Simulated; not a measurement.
```sh
dft run in.yaml --threads 2 --pin off --events-out ev --progress --plain --max-ram 4352MiB
```

```yaml
crystal:
  periodic: [false, false, false]
  atoms:
    - {symbol: C, position_ang: [0.160929, 2.022707, -0.931783]}
    - {symbol: C, position_ang: [0.356444, 1.025664, -0.287211]}
    - {symbol: N, position_ang: [0.537208, -0.101599, 0.414334]}
    - {symbol: Al, position_ang: [-0.540640, -1.539480, 0.427457]}
    - {symbol: H, position_ang: [-0.007179, 2.905233, -1.499004]}
    - {symbol: H, position_ang: [1.379070, -0.090012, 0.975380]}
    - {symbol: H, position_ang: [-1.838994, -1.509992, -0.462019]}
    - {symbol: H, position_ang: [-0.046838, -2.712518, 1.362845]}
basis:
  gaussian: {orbitals: def2-TZVPP}
hamiltonian: {xc: r2scan, dispersion: d4}
```

Work out the structure from the coordinates.

It has 8 atoms: 2 carbon, 4 hydrogen, 1 aluminium and 1 nitrogen (C2H4AlN). This geometry has Cs symmetry. All atoms lie on one plane. Coordination: 2 C linear; 1 N trigonal planar; 1 Al trigonal planar.

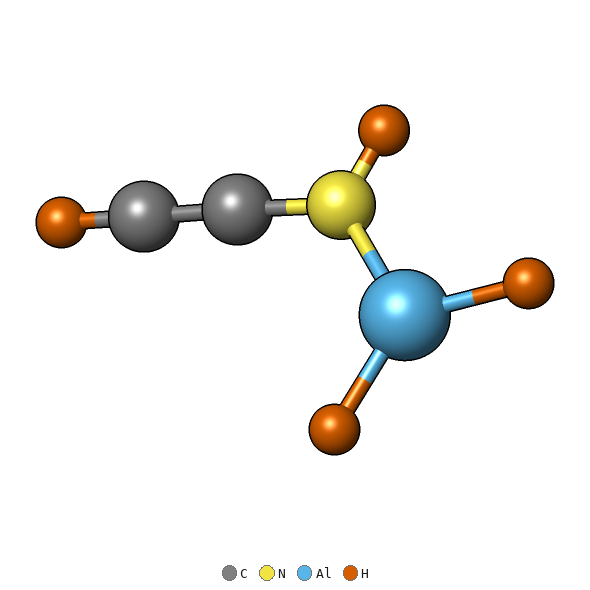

Timing: the r2SCAN-D4/def2-TZVPP run behind this (8 atoms in its input) took 3.9 s (wall time) on 2 threads of Arm Neoverse V2. The host was shared, and the program was a development build.
